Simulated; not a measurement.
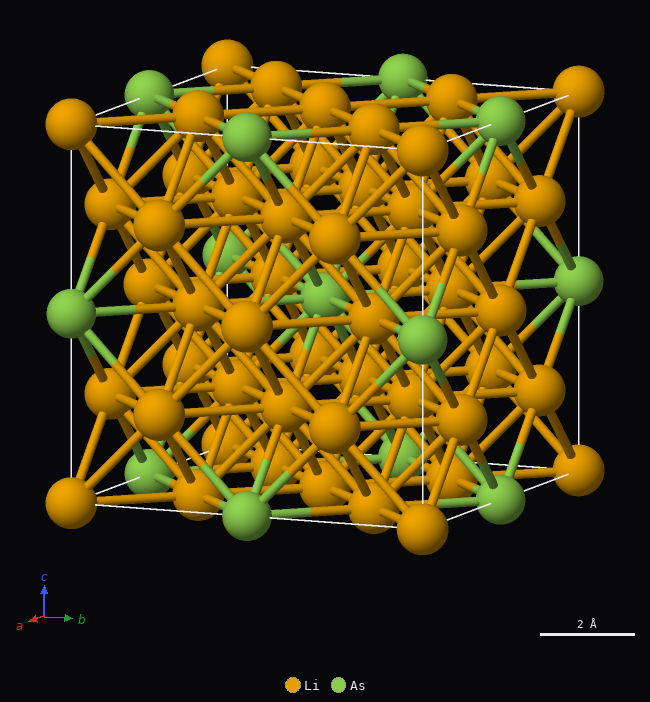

Fig. 1: The structure (ball-and-stick view of the cell 4 times as large as that of the calculation, set on its symmetry axes, seen slightly off an axis). Near neighbours in the crystal (not all of them lie inside the picture): Li has 2 As at 2.90 Å and 10 Li at 2.90 Å; Li has 12 Li at 2.90 Å; As has 12 Li at 2.90 Å.

Run report: Li$_{7}$As, band-structure calculation

System: Li$_{7}$As (Fm-3m, 8 atoms in the cell).
Method: DFT PBE, scalar-relativistic, plane waves, PAW, no spin polarisation.

The structure was made by a generator, so it may or may not be a known phase.

### What the program printed
```
scf.n_extra_bands = 20 over 18 filled bands (N_el = 36.0): the run solves 38 bands
Engine: dft, aarch64-unknown-linux-gnu
Pseudopotentials: kind: paw
Pseudopotential: Li, paw, valence charge 3, recommended cutoff 420 eV (normal), Li.paw
Pseudopotential: As, paw, valence charge 15, recommended cutoff 420 eV (normal), As.paw
Functional definition: PBE
  parameter kappa = 0.804
  parameter beta = 0.06672455060314922
  exchange = pbe_x(kappa = kappa, mu = beta*pi^2/3)
  correlation = pbe_c(beta = beta)
Crystal: 8 atoms, lattice volume = 137.561 Å³
Basis set: ecut = 420 eV, 2733 PW (Γ), exchange–correlation on 80×80×80 points (8 copies of the dense FFT grid, shifted against one another)
Bands: 38, of which v1, the nominal top of the filled ones, is band 18 counted from 1 (17 counted from 0)
Symmetry: 48 space group operations
Space group: Fm-3m (ITA 225), of the structure as read, at distance tolerance 5.2e-5 Å
k-points: 29 of 512
Non-local potential: Li, projectors of the file, l = 0: 3, l = 1: 2, l = 2: 1
Non-local potential: As, projectors of the file, l = 0: 2, l = 1: 2, l = 2: 3, l = 3: 1
PAW form: soft (Blöchl's): semilocal exchange-correlation on the pseudo side does not see the compensation charge
PAW one-centre angular grid: Li, 110 points (default); XC on 64 Gauss nodes
PAW one-centre angular grid: As, 590 points (default); XC on 64 Gauss nodes
Initial density: superposition of atomic densities (neutral atoms: chi_scale 0, normalization atom), corrected by the library's trained network
Initial wavefunctions: pseudopotential atomic-orbital guess
Functional: x = pbe(κ = 0.804, μ = 0.2195149727645171), c = pbe(β = 0.06672455060314922)
SCF iter   1: F=—  HF=-6290.419845 eV  |F-HF|=—  |Δ(HF+E_count)|=         —  Δρ=2.64e-3  dr2=3.47e-2  ethr=1.77e-3  ⟨swp⟩=6.0  Hψ=5108  notcnv=0  defer=180
preconditioner: auto → Kerker (q_TF=auto, 2.182 Å⁻¹)  [metal: Δε(μ)=0.024 eV  Ē_g=9.662 eV  σ=0.100 eV  W_gap=0.13  n_scr=26 (ndim 8)  ℏωp=11.0 eV  f_vac=0.000  D(μ)=3.94/eV (n_scr^D=26)]
SCF iter   2: F=—  HF=-6290.413320 eV  |F-HF|=—  |Δ(HF+E_count)|=   6.53e-3  Δρ=1.70e-3  dr2=1.42e-2  ethr=9.64e-5  ⟨swp⟩=1.0  Hψ=1334  notcnv=0  defer=197
SCF iter   3: F=—  HF=-6290.410019 eV  |F-HF|=—  |Δ(HF+E_count)|=   3.30e-3  Δρ=6.24e-4  dr2=1.04e-3  ethr=3.94e-5  ⟨swp⟩=2.0  Hψ=857  notcnv=0  defer=197
SCF iter   4: F=—  HF=-6290.410091 eV  |F-HF|=—  |Δ(HF+E_count)|=   7.22e-5  Δρ=4.09e-4  dr2=7.01e-4  ethr=2.88e-6  ⟨swp⟩=2.0  Hψ=1044  notcnv=0  defer=197
SCF iter   5: F=—  HF=-6290.409760 eV  |F-HF|=—  |Δ(HF+E_count)|=   3.31e-4  Δρ=1.35e-4  dr2=4.12e-5  ethr=1.95e-6  ⟨swp⟩=2.0  Hψ=1019  notcnv=0  defer=197
SCF iter   6: F=—  HF=-6290.409732 eV  |F-HF|=—  |Δ(HF+E_count)|=   2.82e-5  Δρ=2.16e-5  dr2=4.03e-7  ethr=1.15e-7  ⟨swp⟩=2.1  Hψ=880  notcnv=0  defer=197
SCF iter   7: F=-6290.409732 eV  HF=-6290.409732 eV  |F-HF|=1.47e-9  |Δ(HF+E_count)|=   2.20e-7  Δρ=3.71e-6  dr2=2.84e-8  ethr=2.78e-10  ⟨swp⟩=13.9  Hψ=7058  notcnv=0
SCF 1 converged in 7 iterations: F = -6290.409732 eV  dr2 = 2.84e-8
  greatest PAW one-centre occupation: 1.000 electrons in one spin orbital (limit 2), on the Li atom at site 6 (counted from 0), in its partial waves of l = 0
NSCF: frozen V_eff on 86 k-points
NSCF: frozen V_eff on 47 k-points
SCF converged after 7 iterations
Free energy (F): -6290.409732 eV
Harris-Foulkes:  -6290.409732 eV  (|F-HF|=1.47e-9)
Internal energy: -6290.389618 eV  (E = F + TS)
E sigma→0 (E₀):  -6290.399675 eV
Entropy (-TS):   -0.020114 eV (-2.514 meV/atom)
Fermi energy:    3.126512 eV
--- Per-component energies (eV) ---
  E_band       = -929.462142
  E_kinetic    = 253.913634
  E_local      = -3282.890247  (includes V_loc(G=0)·N_el)
  E_nonlocal   = -902.986556
  E_hartree    = 1515.899165
  E_xc         = -151.706157
  E_vxc        = -172.644308  (∫ρ·V_xc dr)
  E_paw        = -1982.364652  (= ΣΔE_a)
  E_vpaw       = 143.347578  (= ΣTr[D̂ρ^β])
  E_aug_tail   = 0.000252  (compensation charges beyond the density's cutoff)
  E_ewald      = -1740.255057
  E_smearing   = -0.020114  (= −TS)
  E_closure    = 0.000000  (closes the sum)
  Σ components = -6290.409732   (vs F -6290.409732, Δ=0.00e0)
--- Forces (eV/Å), atoms counted from 1 ---
  atom   1  Li     0.00000000    -0.00000000    -0.00000000
  atom   2  Li     0.00000000    -0.00000000     0.00000000
  atom   3  Li     0.00000000    -0.00000000    -0.00000000
  atom   4  Li     0.00000000    -0.00000000    -0.00000000
  atom   5  Li     0.00000000    -0.00000000    -0.00000000
  atom   6  Li     0.00000000    -0.00000000     0.00000000
  atom   7  Li    -0.00000000     0.00000000    -0.00000000
  atom   8  As     0.00000000    -0.00000000    -0.00000000
  max |Σ_I F_I| component: 4.37e-29 eV/Å
--- Stress (GPa, compression-positive) ---
       -0.006571      -0.000000      -0.000000
       -0.000000      -0.006571       0.000000
       -0.000000       0.000000      -0.006571
  P = ⅓ Tr σ = -0.0066 GPa (-0.066 kbar)
--- Band table (eV; the first three rows and the last of 29) ---
  k-point 0: bands = ["-43.5257", "-43.2131", "-43.1908", "-43.1908", "-43.1908", "-43.1800", "-43.1800", "-32.1763", "-32.1763", "-32.1763", "-32.1743", "-32.1743", "-7.0900", "0.6733", "0.6733", "0.6733", "0.8866", "2.9940", "4.0074", "4.0074", "4.0074", "6.2538", "6.2538", "6.2538", "7.7501", "7.8182", "7.8182", "10.1349", "10.1349", "10.1349", "12.2991", "12.2991", "12.2991", "13.9288", "13.9288", "13.9288", "14.8380", "15.2277"]
  k-point 1: bands = ["-43.5257", "-43.2123", "-43.1917", "-43.1904", "-43.1904", "-43.1804", "-43.1804", "-32.1763", "-32.1763", "-32.1763", "-32.1743", "-32.1743", "-7.0871", "0.2270", "0.6937", "0.6937", "1.4250", "2.9240", "3.8617", "3.9069", "3.9069", "6.3354", "6.3354", "6.6866", "7.9302", "8.0427", "8.0427", "9.4565", "10.0326", "10.0326", "11.7439", "11.7439", "12.3973", "13.9593", "14.6932", "14.6932", "15.1076", "15.1076"]
  k-point 2: bands = ["-43.5256", "-43.2099", "-43.1941", "-43.1892", "-43.1892", "-43.1816", "-43.1816", "-32.1763", "-32.1763", "-32.1763", "-32.1743", "-32.1743", "-7.0800", "-0.1720", "0.7449", "0.7449", "1.9102", "3.0097", "3.6364", "3.6900", "3.6900", "6.5777", "6.5777", "7.4787", "7.8452", "8.4850", "8.4850", "9.0691", "9.7091", "9.7091", "11.4021", "11.4021", "12.6906", "13.2569", "14.2340", "14.2340", "15.0881", "15.4353"]
  k-point 28: bands = ["-43.5253", "-43.1989", "-43.1989", "-43.1910", "-43.1908", "-43.1831", "-43.1831", "-32.1763", "-32.1763", "-32.1763", "-32.1743", "-32.1743", "-7.0634", "0.0632", "0.0632", "0.2708", "2.3596", "3.5067", "3.5067", "3.5067", "5.6489", "5.6489", "6.5130", "7.0452", "7.4291", "9.2914", "9.3896", "9.3896", "10.7327", "10.9476", "10.9476", "11.3262", "11.4579", "11.7009", "13.3810", "13.3810", "13.4078", "13.5239"]
--- Löwdin populations: 8 sites ---
  site symbol       q [e]
     0     Li      2.6559
     1     Li      2.6559
     2     Li      2.6559
     3     Li      2.6559
     4     Li      2.6559
     5     Li      2.6559
     6     Li      3.0760
     7     As     16.1782
  spilling = 0.022505 (of n_electrons = 36.000000)
--- Bader charges: 8 sites ---
  site symbol  charge [e]  shift [e] shared [e]
     0     Li      0.8046     0.0003     0.4628
     1     Li      0.8046     0.0003     0.4628
     2     Li      0.8046     0.0003     0.4628
     3     Li      0.8046     0.0003     0.4628
     4     Li      0.8046     0.0003     0.4628
     5     Li      0.8046     0.0003     0.4628
     6     Li      0.7634     0.0009    -0.0035
     7     As     -2.7734     0.0016    -2.7734
  maxima off the nuclei: 10, with 2.8178 electrons
  on the straight line to a nucleus their density falls by 1.5e-2 to 8.6e-2 of itself; PAW files or a low cutoff
  can make one that falls by little (a run on other files and one at a higher cutoff tell): if they did, read the shared
  charge, to which what the maxima have on the atom's side is counted
  estimated error of the sums over rays = 1.1e-3 e
```

### File bader_charges.tsv
```
# site	symbol	x_ang	y_ang	z_ang	partial_charge_e	electrons	volume_ang3	relative_density_drop	shared_charge_e	partial_wave_shift_e
# quadrature_error_electrons = 1.1e-3
0	Li	0.0000	2.0486	2.0486	0.80464	2.19536	4.63	-	0.46281	0.00026
1	Li	4.0972	2.0486	2.0486	0.80464	2.19536	4.63	-	0.46282	0.00026
2	Li	2.0486	0.0000	2.0486	0.80464	2.19536	4.63	-	0.46281	0.00026
3	Li	2.0486	4.0972	2.0486	0.80464	2.19536	4.63	-	0.46282	0.00026
4	Li	2.0486	2.0486	0.0000	0.80464	2.19536	4.63	-	0.46281	0.00026
5	Li	2.0486	2.0486	4.0972	0.80464	2.19536	4.63	-	0.46281	0.00026
6	Li	0.0000	0.0000	0.0000	0.76341	2.23659	5.33	-	-0.00347	0.00090
7	As	4.0972	4.0972	4.0972	-2.77342	35.77342	58.43	-	-2.77342	0.00161
-	-	0.8530	0.8530	0.8530	-0.16951	0.16951	2.86	1.47e-2	-	-
-	-	3.2442	3.2442	0.8530	-0.16948	0.16948	2.86	1.47e-2	-	-
-	-	3.2442	0.8530	3.2442	-0.16948	0.16948	2.86	1.47e-2	-	-
-	-	2.0486	2.0486	2.0486	-0.73091	0.73091	11.56	8.55e-2	-	-
-	-	7.3414	4.9503	4.9503	-0.16948	0.16948	2.86	1.47e-2	-	-
-	-	0.8530	3.2442	3.2442	-0.16943	0.16943	2.86	1.47e-2	-	-
-	-	6.1458	6.1458	6.1458	-0.73087	0.73087	11.56	8.55e-2	-	-
-	-	4.9503	7.3414	4.9503	-0.16947	0.16947	2.86	1.47e-2	-	-
-	-	4.9503	4.9503	7.3414	-0.16958	0.16958	2.86	1.47e-2	-	-
-	-	7.3414	7.3414	7.3414	-0.16962	0.16962	2.86	1.47e-2	-	-
```

### File populations.tsv
```
# site	symbol	l	j	q
# orbitals = lowdin
# n_electrons = 36.000000
# spilling = 0.022505
0	Li	0_1S	-	1.970952
0	Li	0_2S	-	0.684985
1	Li	0_1S	-	1.970952
1	Li	0_2S	-	0.684985
2	Li	0_1S	-	1.970952
2	Li	0_2S	-	0.684985
3	Li	0_1S	-	1.970952
3	Li	0_2S	-	0.684985
4	Li	0_1S	-	1.970952
4	Li	0_2S	-	0.684985
5	Li	0_1S	-	1.970952
5	Li	0_2S	-	0.684985
6	Li	0_1S	-	1.965736
6	Li	0_2S	-	1.110253
7	As	0_4S	-	1.860267
7	As	1_4P	-	4.319346
7	As	2_3D	-	9.998610
```

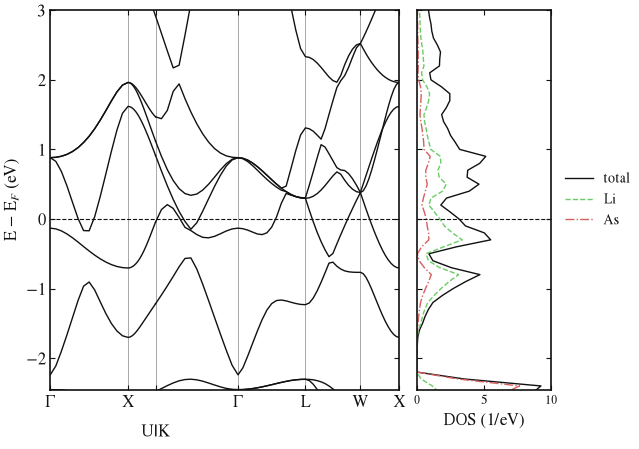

Fig. 2: Band structure along Γ–X–U|K–Γ–L–W–X and density of states (projected on Löwdin-orthogonalised atomic shells), with energies from the Fermi level. Bands cross the Fermi level: a metal at this level of theory.

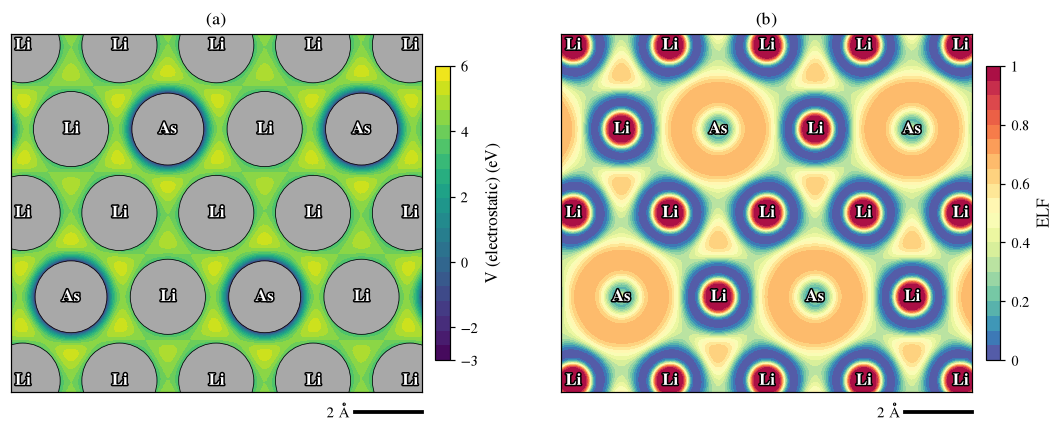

Fig. 3: (a) electrostatic potential (local pseudopotential plus Hartree) felt by an electron; (b) electron localisation function on the (111) plane of the conventional cell. Grey discs, where drawn, cover atomic cores. Atoms in the plane: Li and As. Li–Li (2.90 Å): the ELF is about 0.40 at the midpoint; no localised pair between them. Li–As (2.90 Å): the ELF is about 0.65 at the midpoint (no shared pair; the contact is polar). The strong features right at Li lie inside the PAW spheres (semicore, d or f shells) and say nothing about bonding. Outside the cores the potential energy rises away from the atoms and is highest about 1.6 Å from the nearest atoms; outside the discs it spans about 8 eV, and its zero is arbitrary. The fields are those of the smooth PAW valence density.

This output came from the following input.

### Input
```yaml
crystal:
  lattice:
    - [0.0, 4.0972166257, 4.0972166257]
    - [4.0972166257, 0.0, 4.0972166257]
    - [4.0972166257, 4.0972166257, 0.0]
  atoms:
    - { symbol: Li, position: [0.5, 0.0, 0.0] }
    - { symbol: Li, position: [0.0, 0.5, 0.5] }
    - { symbol: Li, position: [0.0, 0.5, 0.0] }
    - { symbol: Li, position: [0.5, 0.0, 0.5] }
    - { symbol: Li, position: [0.0, 0.0, 0.5] }
    - { symbol: Li, position: [0.5, 0.5, 0.0] }
    - { symbol: Li, position: [0.0, 0.0, 0.0] }
    - { symbol: As, position: [0.5, 0.5, 0.5] }
basis:
  ecutwfc: 420
kpoints:
  mp_grid: { grid: [8, 8, 8] }
  band_path:
    path:
      - [[0.0, 0.0, 0.0], [0.5, 0.0, 0.5], [0.625, 0.25, 0.625]]
      - [[0.375, 0.375, 0.75], [0.0, 0.0, 0.0], [0.5, 0.5, 0.5], [0.5, 0.25, 0.75], [0.5, 0.0, 0.5]]
    npoints: 14
hamiltonian:
  xc: pbe
scf:
  occupations: { method: gaussian, width: 0.1 }
  n_extra_bands: 20
output:
  forces: true
  stress: true
  eigenvalues: true
  populations: true
  dos: { projected: true, de: 0.02, nscf_kmesh: { grid: [10, 10, 10] } }
  bader: true
  write_density: true
  write_potential: true
  elf: true
  volumetric_format: npy
```

Command:
```bash
dft run input.yaml --threads 1 --pin off --max-ram 2048MiB --backend cpu --events-out ev --progress --plain --runs-dir out
```

### Summary

| quantity | value |
| --- | --- |
| outcome | converged |
| space group (tolerance 0.01 Å) | Fm-3m (225) |
| electrons treated | 36 |
| free energy | −6290.4097 eV |
| Fermi energy | 3.127 eV |
| gap on the k-point mesh | none (metallic) |
| pressure | −0.01 GPa |
| largest force (length of the vector) | under 0.001 eV/Å |
| hardware | 1 thread of Arm Neoverse V2, 24 GiB of memory available, shared host |
| wall time | 2.5 min |
| peak memory | 0.51 GiB |
